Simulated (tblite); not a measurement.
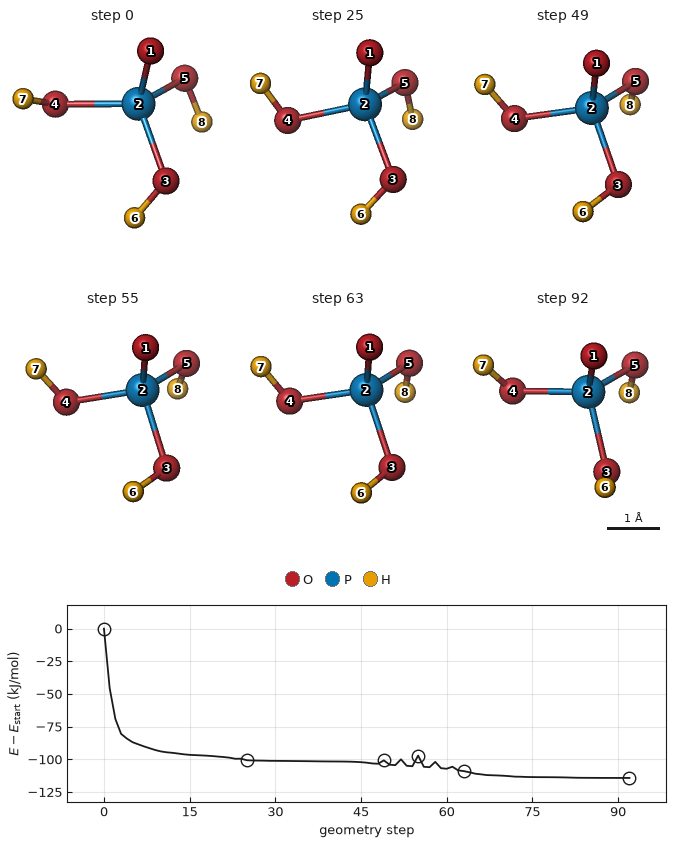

Frames of a relaxation of PH$_{3}$O$_{4}$, marked on the history of the run. A ball-and-stick model, seen at a tilt.

The calculation used GFN2-xTB geometry optimisation, gas phase in tblite. 

**Describe the path.**

The energy falls by 114.1 kJ/mol in 92 geometry steps. The atom that moves furthest after the best rigid fit is H6 (0.89 Å). Largest moves by element: H 0.89 Å, O 0.50 Å, P 0.10 Å. Near-neighbour distances that change, for instance: P2–O5 1.697 → 1.578 Å, P2–O4 1.695 → 1.607 Å, O1–P2 1.533 → 1.456 Å, P2–O3 1.673 → 1.601 Å. Bond angles that change, for instance: O3–P2–O4 112.8° → 103.2°, O1–P2–O5 107.1° → 116.6°, O3–P2–O5 109.1° → 102.4°. Among other motions, groups turn about P2–O3 by about 120°, P2–O4 by about 40°, P2–O5 by about 35°. From step 0 to 25: H7 moves most (0.49 Å), energy −100.6 kJ/mol. From step 25 to 49: H6 moves most (0.57 Å), energy −0.08 kJ/mol. From step 49 to 55: O and H atoms move most (0.09 Å), energy +3.66 kJ/mol. From step 55 to 63: H8 moves most (0.10 Å), energy −11.9 kJ/mol. From step 63 to 92: H6 moves most (0.43 Å), energy −5.21 kJ/mol.

```
step  E − E(0), kJ/mol
   0              0.00
   1            -45.49
   2            -69.11
   3            -80.46
   4            -84.01
   5            -86.80
   6            -88.45
   7            -90.03
   8            -91.45
   9            -92.83
  10            -93.90
  14            -96.09
  19            -97.44
  23            -99.50
  27           -100.87
  32           -101.16
  36           -101.36
  40           -101.56
  45           -102.09
  49           -100.70
  53           -104.85
  57           -105.94
  62           -108.35
  66           -111.39
  70           -112.48
  75           -113.49
  79           -113.63
  83           -114.02
  88           -114.13
  92           -114.15
```
